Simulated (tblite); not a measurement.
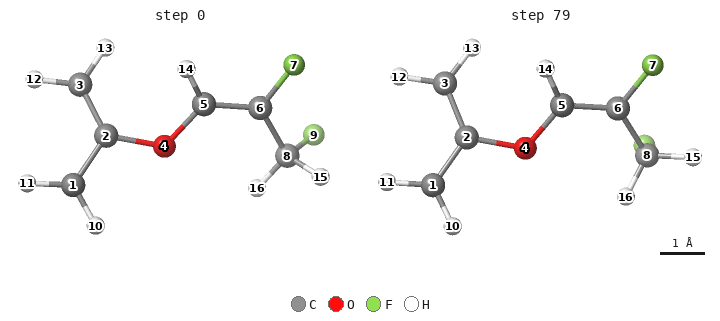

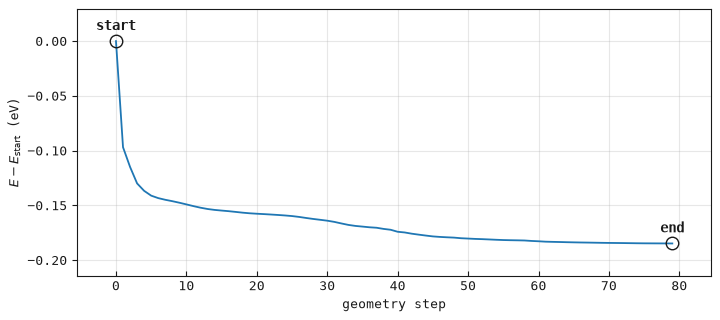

First and last geometry of a relaxation of C$_{6}$H$_{7}$F$_{2}$O (multiplicity 2), with the history of the run. A ball-and-stick model, seen face on.

Theory: GFN2-xTB geometry optimisation, gas phase (tblite). 

Q: What do the curves and the structures tell?

A: It converged. F9 moves most after the best rigid fit: 0.75 Å. Largest moves by element: F 0.75 Å, H 0.62 Å, C 0.13 Å, O 0.11 Å. Near-neighbour distances that change, for instance: C1–C2 1.432 → 1.379 Å, O4–C5 1.387 → 1.349 Å, C2–C3 1.359 → 1.376 Å, C1–H10 1.088 → 1.073 Å. Among the angles between lasting bonds that change: C3–C2–O4 125.2° → 121.6°, H15–C8–H16 108.2° → 111.5°, O4–C5–H14 114.9° → 118.1°. Among other motions, groups turn about C6–C8 by about 35°. After 79 geometry steps the energy has fallen by 0.185 eV.

The GFN2-xTB geometry optimisation behind this (16 atoms in its input) needed 0.39 s (wall time) on one thread of Arm Neoverse V2, with a peak memory of 0.18 GiB. The host was shared with other jobs.
